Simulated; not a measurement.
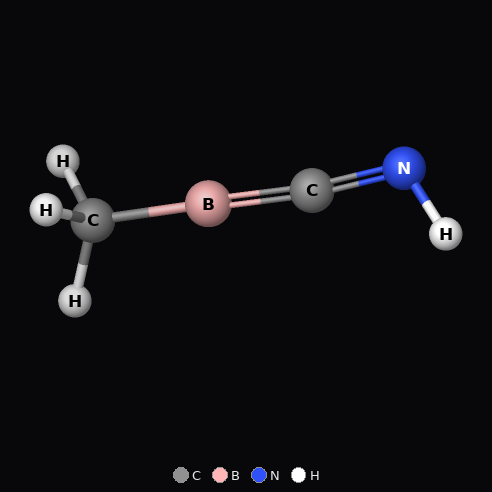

The picture shows a molecular structure as a ball-and-stick model. Multiple sticks mark multiple bonds (one Kekulé form).

The geometry was computed by an optimisation with PBE0-D4/def2-TZVP. No frequency run is at hand to confirm it as a minimum.

### Give the formula.

C₂H₄BN, 8 atoms: 2 carbon, 4 hydrogen, 1 boron and 1 nitrogen.

### Write the SMILES.

CB=C=N

Time and hardware: the PBE0-D4/def2-TZVP relaxation behind this (8 atoms in its input) took 23 s of wall time on 2 threads of Intel Xeon Platinum 8488C. The host was shared with other jobs. The program was a development build.
